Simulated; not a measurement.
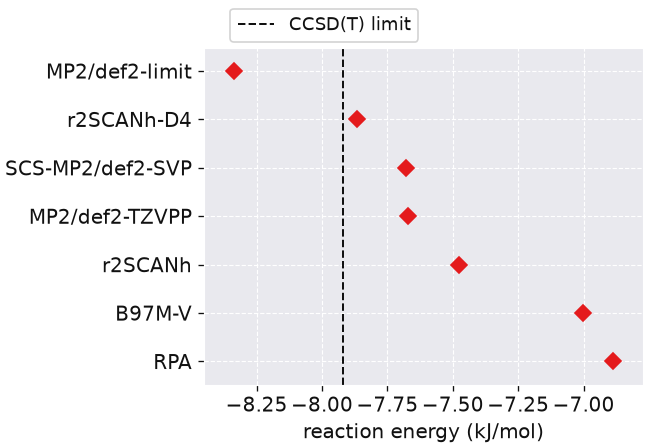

Electronic reaction energy of BGeNH₆S (NB[S][GeH3]) + SiNH₅S (N[SiH2]S) → GeSiNH₇S (N[SiH2][S][GeH3]) + BNH₄S (NBS) (SMILES in brackets) at several levels (functionals in def2-TZVPP unless a basis is named), isolated molecules at PBE0-D4 triple-zeta geometries, minima by their frequencies, no zero-point or thermal terms. The line is frozen-core CCSD(T) at the basis limit (MP2 extrapolated from triple and quadruple zeta, plus CCSD(T) less MP2 in a smaller set). RPA holds a correlation term that converges slowly with the basis, so part of the distance to the limit is basis error. No dispersion term is added to r2SCANh. The distance of SCS-MP2/def2-SVP and MP2/def2-TZVPP to the limit includes basis error.

**What do zero-point energy and temperature add?**

Zero-point change 1.5 kJ/mol; at 298.15 K and 1 bar the CCSD(T) limit plus thermal terms gives an enthalpy of reaction of −6.9 and a free energy of −6.7 kJ/mol (harmonic PBE0-D4 modes, ideal gas).

**What range do the values span, the line included?**

From −8.3 kJ/mol (MP2/def2-limit) to −6.9 kJ/mol (RPA).

Known limits of this run: no scalar relativity up to krypton; outer-core shells are correlated without core-valence functions, which makes the correlated values less sure; one conformer of each flexible molecule.
